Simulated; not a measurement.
A series of calculations on GaH4

## 1. Relaxation

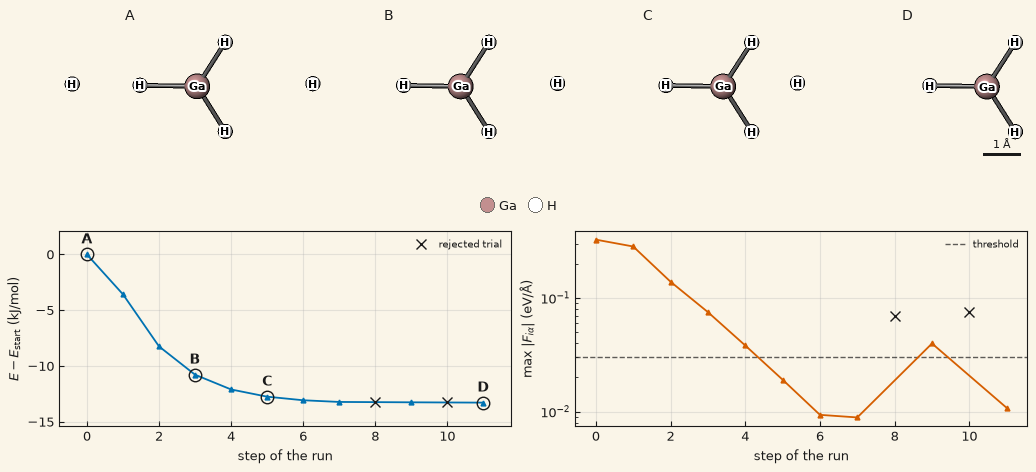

Frames of a relaxation of GaH$_{4}$ (multiplicity 2), marked on the history of the run. Style: ball-and-stick. Shown at a tilt.

The run was meant to prepare an end point of a later path (reaction) calculation, from a guessed geometry; whether the relaxed structure still is that end point isn't judged here.

Theory: UHF/def2-SVP. Set-up: collinear spin; force threshold 0.03 eV/Å; at most 50 steps.

What happens along the run?

The largest move after the best rigid fit is that of an H atom, 1.43 Å. Largest moves by element: H 1.43 Å, Ga 0.35 Å. Some distances before and after: Ga–H 1.570 → 1.575 Å. After 9 accepted moves (11 points after the start) the energy has fallen by 13.3 kJ/mol. Largest force component: 0.33 eV/Å at the start, 0.011 eV/Å at the end. The line search rejected the trial steps at points 8, 10 of the run, counted from 0. The forces were under the threshold at step 5 (counted from 0), but the run went on from there. From step 0 to 3: an H atom moves most (0.51 Å), energy −10.8 kJ/mol. From step 3 to 5: an H atom moves most (0.39 Å), energy −1.97 kJ/mol. From step 5 to 11: an H atom moves most (0.52 Å), energy −0.53 kJ/mol.

| step | E − E(0), kJ/mol | largest force component, eV/Å | note |
| --- | --- | --- | --- |
| 0 | 0.00 | 0.3262 |  |
| 1 | -3.57 | 0.2839 |  |
| 2 | -8.24 | 0.1390 |  |
| 3 | -10.77 | 0.0751 |  |
| 4 | -12.10 | 0.0382 |  |
| 5 | -12.74 | 0.0191 |  |
| 6 | -13.06 | 0.0094 |  |
| 7 | -13.21 | 0.0089 |  |
| 8 | -13.20 | 0.0692 | rejected |
| 9 | -13.25 | 0.0397 |  |
| 10 | -13.23 | 0.0754 | rejected |
| 11 | -13.28 | 0.0108 |  |

Limits of the set-up: Hartree-Fock leaves out electron correlation.

## 2. Relaxation

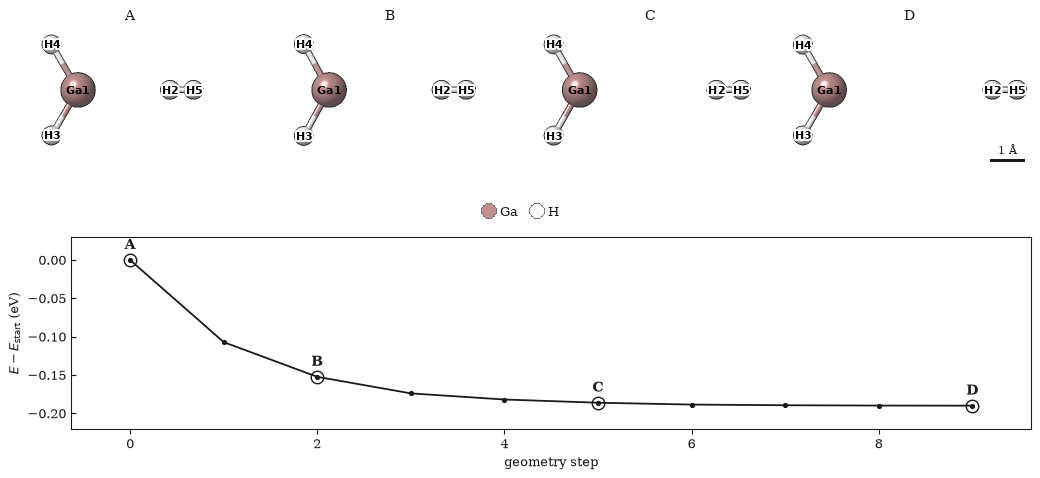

Frames of a relaxation of GaH₄ (multiplicity 2), marked on the history of the run. The picture is a ball-and-stick view, seen face on.

The run was meant to prepare an end point of a later path (reaction) calculation, from a guessed geometry; whether the relaxed structure still is that end point isn't judged here.

The calculation used UHF/def2-SVP. Set-up: collinear spin; force threshold 0.03 eV/Å; at most 50 steps.

Q: What happens along the run?

A: The atom that moves furthest after the best rigid fit is H5 (1.32 Å). By element the largest moves are H 1.32 Å, Ga 0.87 Å. Some distances before and after: H2–H5 0.714 → 0.747 Å, Ga1–H3 1.596 → 1.589 Å. Over 9 geometry steps the energy falls by 0.190 eV. Largest force component: 1.6 eV/Å at the start, 0.0013 eV/Å at the end. From step 0 to 2: H5 moves most (0.38 Å), energy −0.152 eV. From step 2 to 5: H atoms move most (0.45 Å), energy −0.034 eV. From step 5 to 9: H atoms move most (0.48 Å), energy −0.004 eV.

```csv
step,"E − E(0), eV","largest force component, eV/Å"
0,0.0000,1.6151
1,-0.1070,0.1297
2,-0.1522,0.1240
3,-0.1738,0.1029
4,-0.1818,0.0568
5,-0.1860,0.0315
6,-0.1884,0.0222
7,-0.1893,0.0087
8,-0.1897,0.0023
9,-0.1899,0.0013
```

Limits of the set-up: the start holds two separate molecules, 2.8 Å apart at their closest, whose relative position is a soft coordinate and is computed without a dispersion correction; Hartree-Fock leaves out electron correlation.

## 3. Path

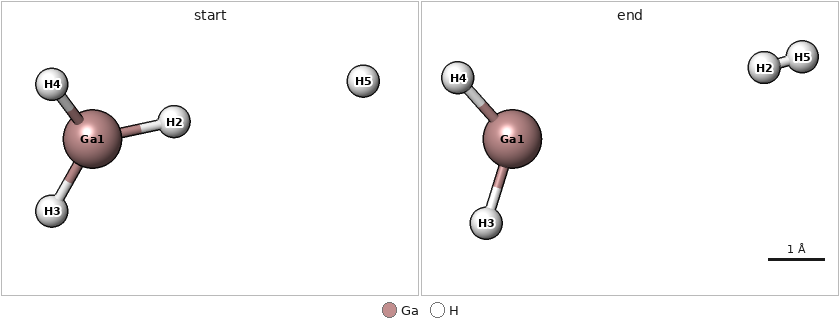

The two relaxed end points of a path for GaH$_{4}$ (multiplicity 2), made up at the start of GaH3 and H. Style: ball-and-stick. Shown at a tilt.

Method: UHF/def2-SVP.

Settings: 5 movable images; climbing image; force threshold 0.03 eV/Å; iteration limit 60.

Start:
```xyz
5

Ga    0.0001    0.0002   -0.4390
H     0.0003   -0.0002    1.1347
H     1.3652    0.0000   -1.2243
H    -1.3652    0.0000   -1.2239
H    -0.0005    0.0001    4.7825
```

End:
```xyz
5

Ga    0.0001    0.0000   -1.2029
H    -0.0004    0.0000    3.7392
H     1.3767    0.0000   -1.9963
H    -1.3765    0.0000   -1.9962
H     0.0001   -0.0001    4.4862
```

What barrier does the band find between them, and by what path?

Answer. The energy climbs by 44.0 kJ/mol to image 2 and then falls by 114.0 kJ/mol, so the end point sits at −70.0 kJ/mol. Image 3 lies below both ends, at −70.9 kJ/mol, which points to an intermediate minimum that so few images don't resolve. A hydrogen atom shifts from one atom to another. Breaking: Ga1–H2 (1.57 → 1.72 at the top → 4.94 Å). Forming: H2–H5 (3.65 → 1.15 at the top → 0.75 Å). The band converged in 28 iterations. The largest component of the band force went from 3.7 to 0.028 eV/Å. The climbing image converged on the top of the path. Its vibrational analysis gives one imaginary mode (1730i cm⁻¹), as a transition state must have.

Energies of the converged images:

```json
{"image": "0", "path (Å)": "0.00", "E (kJ/mol)": "0.0"}
{"image": "1", "path (Å)": "1.07", "E (kJ/mol)": "2.9"}
{"image": "2", "path (Å)": "2.15", "E (kJ/mol)": "44.0"}
{"image": "3", "path (Å)": "3.60", "E (kJ/mol)": "-70.9"}
{"image": "4", "path (Å)": "5.04", "E (kJ/mol)": "-70.0"}
{"image": "5", "path (Å)": "6.49", "E (kJ/mol)": "-69.9"}
{"image": "6", "path (Å)": "7.94", "E (kJ/mol)": "-70.0"}
```

The geometry at the top of the path:

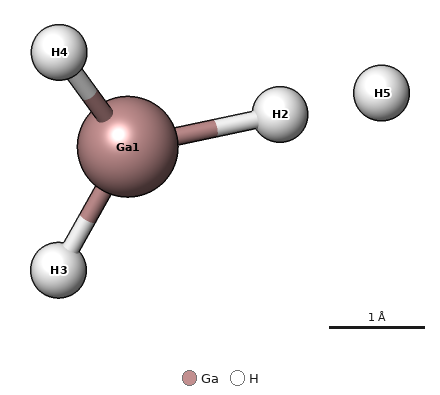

Limits of the set-up: the start holds two separate molecules, 3.6 Å apart at their closest, whose relative position is a soft coordinate and is computed without a dispersion correction; Hartree-Fock leaves out electron correlation.

Timing: 4 timed runs behind this took 9.8 s to 2.2 min of wall time each, on one thread of Arm Neoverse N1. Launch command: `dft run input.yaml --threads 1 --pin off --max-ram 2048MiB --backend cpu --events-out ev --progress --plain --runs-dir out`. The hosts were shared, and the program was a development build.
